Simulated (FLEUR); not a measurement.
## 1 ML Ni on Ir(001), 3 substrate layers: parallel and opposed starts

Does 1 ML Ni on Ir(001), 3 substrate layers prefer parallel or opposed moments?

Calculated with FLEUR MaX-R8.1; PBE; all-electron FLAPW film, Dirac cores, scalar-relativistic bands.

### Step 1. Set-up

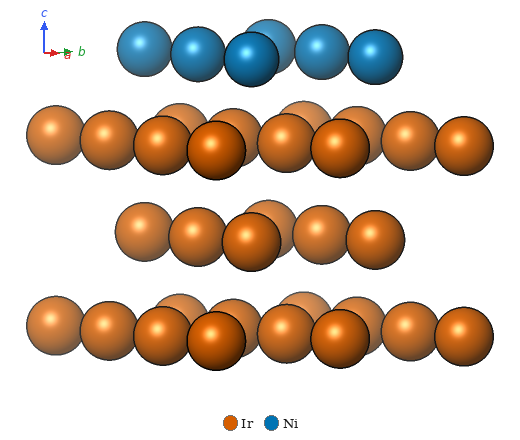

The cell as given, from the side, with the c axis up (iridium orange, nickel blue). 3×2×1 cells are drawn. Some periodic images of atoms are drawn too.

The cell holds 4 atoms: 3 Ir and 1 Ni. Its edges and angles: a = 2.709 Å, b = 2.709 Å, c = 19.726 Å, α = 90.0°, β = 90.0°, γ = 90.0°. Vacuum lies along c.

It is built of layers of Ir (space group 225) and Ni (space group 225).

### Step 2. Order 1, typed as ferro +

The parallel start comes first: it shows whether parallel moments hold.

inpgen writes inp.xml from crystal.txt; cutoffs, mixing, functional, smearing and local orbitals are then set in the file. The k list default-1 (kpts.xml, not shown) is a Γ-centred 12×12×1 mesh; where the ranks do not divide the number of points, some are split in two of half the weight.

Contents of inp.xml:

```
<?xml version="1.0" encoding="UTF-8" standalone="no"?>
<fleurInput fleurInputVersion="0.39">
   <comment>
      NiIr3
   </comment>
   <calculationSetup>
      <cutoffs Kmax="3.6" Gmax="10.8" GmaxXC="10.8" numbands="0"/>
      <scfLoop itmax="140" minDistance="0.00002" maxIterBroyd="15" imix="Anderson" alpha="0.03" precondParam="0.0" spinf="2.0" sdNocoIR="T"/>
      <coreElectrons ctail="T" frcor="F" kcrel="0" coretail_lmax="0"/>
      <xcFunctional name="pbe" relativisticCorrections="F"/>
      <magnetism jspins="2"/>
      <soc l_soc="F" theta="0.0" phi="0.0" spav="F"/>
      <expertModes spex="0" secvar="F"/>
      <geometryOptimization l_f="F" forcealpha="1.0" forcemix="BFGS" epsdisp="0.00001" epsforce="0.00001"/>
      <ldaU l_linMix="F" mixParam="0.05" spinf="1.0"/>
   </calculationSetup>
   <cell>
      <bzIntegration valenceElectrons="63.0" mode="hist" fermiSmearingEnergy="0.00183747">
         <kPointListSelection listName="default-1"/>
         <xi:include xmlns:xi="http://www.w3.org/2001/XInclude" href="kpts.xml"> </xi:include>
      </bzIntegration>
      <xi:include xmlns:xi="http://www.w3.org/2001/XInclude" href="sym.xml"> </xi:include>
      <filmLattice scale="1.0" dVac="16.02" dTilda="18.52">
         <bravaisMatrixFilm>
            <row-1>    5.1193965729178723     0.0000000000000000</row-1>
            <row-2>    0.0000000000000000     5.1193965729178723</row-2>
         </bravaisMatrixFilm>
         <vacuumEnergyParameters vacuum="1" spinUp="-.25" spinDown="-.25"/>
         <vacuumEnergyParameters vacuum="2" spinUp="-.25" spinDown="-.25"/>
      </filmLattice>
   </cell>
   <atomSpecies>
      <species name="Iridium (Ir)" element="Ir" atomicNumber="77">
         <mtSphere radius="2.33" gridPoints="771" logIncrement="0.017"/>
         <atomicCutoffs lmax="8" lnonsphr="6"/>
         <electronConfig flipSpins="F">
            <coreConfig>(1s1/2) (2s1/2) (2p1/2) (2p3/2) (3s1/2) (3p1/2) (3p3/2) (4s1/2) (3d3/2) (3d5/2) (4p1/2) (4p3/2) (5s1/2) (4d3/2) (4d5/2) (4f5/2) (4f7/2)</coreConfig>
            <valenceConfig>(5p1/2) (5p3/2) (6s1/2) (5d3/2) (5d5/2)</valenceConfig>
            <stateOccupation state="(5d3/2)" spinUp="1.400000" spinDown="1.400000"/>
            <stateOccupation state="(5d5/2)" spinUp="2.100000" spinDown="2.100000"/>
         </electronConfig>
         <energyParameters s="6" p="6" d="5" f="5"/>
         <lo type="SCLO" l="1" n="5" eDeriv="0"/>
      </species>
      <species name="Nickel (Ni1.001" element="Ni" atomicNumber="28">
         <mtSphere radius="2.33" gridPoints="771" logIncrement="0.016"/>
         <atomicCutoffs lmax="8" lnonsphr="6"/>
         <electronConfig flipSpins="F">
            <coreConfig>(1s1/2) (2s1/2) (2p1/2) (2p3/2)</coreConfig>
            <valenceConfig>(3s1/2) (3p1/2) (3p3/2) (4s1/2) (3d3/2) (3d5/2)</valenceConfig>
            <stateOccupation state="(3d3/2)" spinUp="1.6" spinDown="1.6"/>
            <stateOccupation state="(3d5/2)" spinUp="2.9005" spinDown="1.8995"/>
         </electronConfig>
         <energyParameters s="4" p="4" d="3" f="4"/>
         <lo type="SCLO" l="0" n="3" eDeriv="0"/>
         <lo type="SCLO" l="1" n="3" eDeriv="0"/>
      </species>
   </atomSpecies>
   <atomGroups>
      <atomGroup species="Iridium (Ir)">
         <filmPos label="                   1">.0000000000 .0000000000 -5.2803566465</filmPos>
         <force calculate="T" relaxXYZ="TTT"/>
      </atomGroup>
      <atomGroup species="Iridium (Ir)">
         <filmPos label="                   2">1.000/2.000 1.000/2.000 -1.6603777974</filmPos>
         <force calculate="T" relaxXYZ="TTT"/>
      </atomGroup>
      <atomGroup species="Iridium (Ir)">
         <filmPos label="                   3">.0000000000 .0000000000 1.9595637746</filmPos>
         <force calculate="T" relaxXYZ="TTT"/>
      </atomGroup>
      <atomGroup species="Nickel (Ni1.001">
         <filmPos label="                   4">1.000/2.000 1.000/2.000 5.2803566465</filmPos>
         <force calculate="T" relaxXYZ="TTT"/>
      </atomGroup>
   </atomGroups>
   <output dos="F" band="F" slice="F">
      <bandDOS minEnergy="-.5*Htr" maxEnergy="0.5*Htr" sigma="0.015" storeEVData="T"/>
      <plotting iplot="0" polar="F">
         <plot TwoD="T" vec1="  1.0  0.0  0.0" vec2="  0.0  1.0  0.0" vec3="  0.0  0.0  1.0" zero="  0.0  0.0 -0.5" file="plot"/>
      </plotting>
      <moessbauerParams electricFieldGradient="F" isomerShift="F" coreHyperfine="F" valenceHyperfine="F"/>
   </output>
</fleurInput>
```

Contents of crystal.txt:

```
NiIr3
&input film=T cartesian=F /
2.70906800000  0.00000000000  0.00000000000
0.00000000000  2.70906800000  0.00000000000
0.00000000000  0.00000000000  1.00000000000
1.8897261246
1.0 1.0 1.0

4
77 0.00000000000  0.00000000000  -5.28035664653
77 0.50000000000  0.50000000000  -1.66037779742
77 0.00000000000  0.00000000000  1.95956377459
28 0.50000000000  0.50000000000  5.28035664653 : 1.001

&kpt div1=12 div2=12 div3=1 gamma=T /
```

On the command line:

```
> OMP_NUM_THREADS=1 inpgen -f crystal.txt > inpgen.log  # inp.xml is then edited as shown
> OMP_NUM_THREADS=1 mpirun -n 4 fleur_MPI > fleur.log
```

The log of the run:

```text
Welcome to FLEUR        (www.flapw.de)
      MaX-Release 8.1          (www.max-centre.eu)

 ========== k-point set info ==========
 Selected k-point list: default-1
 k-point list type: mesh
 12 x 12 x 1
 Number of k points: 28

 ------------Calculation Setup---------------------------
 Number of MPI-tasks      :            4
 Number of PE/node        :            4
 Number of OMP-threads    :            1
 k-points in parallel     :            4
 pe's per k-point         :            1
 No of k-point loops      :            7
 Eigenvalue solver        :       lapack
 Number of basis functions:          420
 Approximate size of matrices (H+S) per k-point:         0.005 GB
 --------------------------------------------------------
 Iteration:     1   Distance:      13.28890620 me/bohr^3
 Iteration:     2   Distance:      20.39393672 me/bohr^3
 Iteration:     3   Distance:      20.13833386 me/bohr^3
 Iteration:     4   Distance:      23.80254762 me/bohr^3
 Iteration:     5   Distance:      10.40599607 me/bohr^3
 Iteration:     6   Distance:       8.68887078 me/bohr^3
 Iteration:     7   Distance:       7.95191310 me/bohr^3
 Iteration:     8   Distance:       4.95853742 me/bohr^3
 Iteration:     9   Distance:       7.70335480 me/bohr^3
 Iteration:    10   Distance:       4.44282356 me/bohr^3
[... 47 iterations left out ...]
 Iteration:    58   Distance:       0.00023446 me/bohr^3
 Iteration:    59   Distance:       0.00020071 me/bohr^3
 Iteration:    60   Distance:       0.00023241 me/bohr^3
 Iteration:    61   Distance:       0.00021361 me/bohr^3
 Iteration:    62   Distance:       0.00008847 me/bohr^3
 Iteration:    63   Distance:       0.00020691 me/bohr^3
 Iteration:    64   Distance:       0.00004467 me/bohr^3
 Iteration:    65   Distance:       0.00004523 me/bohr^3
 Iteration:    66   Distance:       0.00009446 me/bohr^3
 Iteration:    67   Distance:       0.00001583 me/bohr^3

 ********************************************************************
 Run finished successfully
 Stop message:
   all done
 ********************************************************************

--- out.xml (last complete iteration) ---
<iteration numberForCurrentRun="   67" overallNumber="   67">
         [... left out ...]
         <bandgap value="0.0044264179" units="eV"/>
         <sumValenceSingleParticleEnergies value="-69.1303920786" units="Htr"/>
         <FermiEnergy value="-0.1716022307" units="Htr"/>
         <valenceDensity>
            <mtCharges spin="1">
               <mtCharge atomType="1" total="6.3989206" s="0.1946391" p="3.0872292" d="3.0958472" f="0.0168728"/>
               <mtCharge atomType="2" total="6.4245077" s="0.1984473" p="3.1403807" d="3.0489066" f="0.0300229"/>
               <mtCharge atomType="3" total="6.4576403" s="0.2018614" p="3.1316957" d="3.0939646" f="0.0244005"/>
               <mtCharge atomType="4" total="8.7535845" s="1.2007142" p="3.1451216" d="4.3940713" f="0.0102348"/>
            </mtCharges>
            <mtCharges spin="2">
               <mtCharge atomType="1" total="6.3322035" s="0.1950223" p="3.0863026" d="3.0298750" f="0.0167252"/>
               <mtCharge atomType="2" total="6.3959367" s="0.1991647" p="3.1408828" d="3.0197219" f="0.0295028"/>
               <mtCharge atomType="3" total="6.3455170" s="0.2019287" p="3.1327729" d="2.9805017" f="0.0246086"/>
               <mtCharge atomType="4" total="8.2593329" s="1.1992332" p="3.1434234" d="3.9030414" f="0.0102377"/>
            </mtCharges>
            <spinDependentCharge spin="1" total="31.8504780" interstitial="3.6960247" mtSpheres="28.0346531" vacuum1="0.0433549" vacuum2="0.0764453"/>
            <spinDependentCharge spin="2" total="31.1495223" interstitial="3.6966215" mtSpheres="27.3329901" vacuum1="0.0423926" vacuum2="0.0775182"/>
            <totalCharge value="63.0000003534"/>
         </valenceDensity>
         [... left out ...]
         <allElectronCharges>
            <spinDependentCharge spin="1" total="129.8504780" interstitial="3.7020325" mtSpheres="126.0286359" vacuum1="0.0433549" vacuum2="0.0764547"/>
            <spinDependentCharge spin="2" total="129.1495223" interstitial="3.7026249" mtSpheres="125.3269773" vacuum1="0.0423926" vacuum2="0.0775276"/>
            <totalCharge value="259.0000002834"/>
         </allElectronCharges>
         <magneticMomentsInMTSpheres units="muBohr">
            <globalMagMoment atomType="1" vec="0.00000   0.00000   0.06672"/>
            <localMagMoment atomType="1" vec="0.00000   0.00000   0.06672"/>
            <globalMagMoment atomType="2" vec="0.00000   0.00000   0.02857"/>
            <localMagMoment atomType="2" vec="0.00000   0.00000   0.02857"/>
            <globalMagMoment atomType="3" vec="0.00000   0.00000   0.11212"/>
            <localMagMoment atomType="3" vec="0.00000   0.00000   0.11212"/>
            <globalMagMoment atomType="4" vec="0.00000   0.00000   0.49425"/>
            <localMagMoment atomType="4" vec="0.00000   0.00000   0.49425"/>
         </magneticMomentsInMTSpheres>
         <moessbauerParams unitsHFF="kG" unitsIS="e/bohr^3" unitsEFG="Htr/bohr^2">
         </moessbauerParams>
         <totalEnergy value="   -55095.1665817083" units="Htr">
            <sumOfEigenvalues value="   -33899.0052342286">
               <coreElectrons value="-33829.8748421500"/>
               <valenceElectrons value="-69.1303920786"/>
            </sumOfEigenvalues>
            <densityCoulombPotentialIntegral value="-95056.2037815970"/>
            <densityEffectivePotentialIntegral value="-96509.5801634264"/>
            <chargeDenXCDenIntegral value="-1111.0894201162"/>
            <FockExchangeEnergyValence value="0.0000000000"/>
            <FockExchangeEnergyCore value="0.0000000000"/>
            <atomTypeDependentContributions atomType="1">
               <electronNucleiInteractionDifferentMTs value="22385.7183022815"/>
               <MadelungTerm value="-27.7624134091"/>
            </atomTypeDependentContributions>
            <atomTypeDependentContributions atomType="2">
               <electronNucleiInteractionDifferentMTs value="22387.1600155316"/>
               <MadelungTerm value="-25.0971355370"/>
            </atomTypeDependentContributions>
            <atomTypeDependentContributions atomType="3">
               <electronNucleiInteractionDifferentMTs value="22386.8489247732"/>
               <MadelungTerm value="-25.8053574734"/>
            </atomTypeDependentContributions>
            <atomTypeDependentContributions atomType="4">
               <electronNucleiInteractionDifferentMTs value="1824.3873980404"/>
               <MadelungTerm value="-3.7706529453"/>
            </atomTypeDependentContributions>
            <tkbTimesEntropy value="0.0020392777"/>
            <freeEnergy value="-55095.1686209860"/>
            <extrapolationTo0K value="-55095.1676013472"/>
         </totalEnergy>
         <densityConvergence units="me/bohr^3">
            <chargeDensity spin="1" distance="0.0000093189"/>
            <chargeDensity spin="2" distance="0.0000107019"/>
            <overallChargeDensity distance="0.0000158328"/>
            <spinDensity distance="0.0000123316"/>
         </densityConvergence>
      </iteration>
```

Run time: 3.1 min. Hardware: 4 MPI ranks of Arm Neoverse V1, shared host; peak memory 0.35 GiB.

Spin moment in the muffin-tin sphere by atom:

```csv
atom,spin moment in the muffin-tin sphere (μB)
Ir1,0.067
Ir2,0.029
Ir3,0.112
Ni4,0.494
```

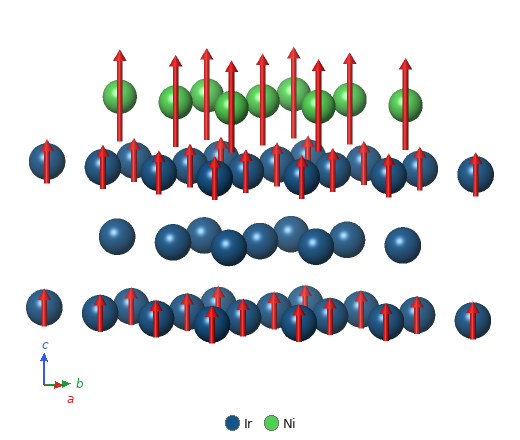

Spin moment in the muffin-tin sphere as arrows, the longest 0.494 μB. Up and down stand for the sign. Arrows give size and sign along the axis of quantisation, drawn up and down the page. Each arrow also spans its atom, so small moments look longer than they are. 3×3×1 cells are drawn. Some periodic images of atoms are drawn too.

This step gave:

| Item | Value |
| --- | --- |
| free energy | -1499215.9136 eV |
| program's band gap on this mesh (in a metal only a level spacing) | 0.004426 eV |
| net moment | 0.701 μB |
| final state | ferromagnetic |

After 67 cycles the largest moment stands at 0.494 μB.

(Part 1 of 3 ends here.)

[Logs and program files are shortened in this print: banners, set-up blocks, solver, clock and traceback lines can be left out without a mark of their own.]

[Logs are printed without paths, hosts, clocks, repeated set-up lines and the standing remarks that a program may print on its own settings, such as how far it seeks lower states.]

[Hosts, paths, dates, database ids (printed as entryN), source tags and the programs' standing remarks are cut or masked in the printed files.]

[Where a cell is said to come from a database of computed structures, the database is the Materials Project.]
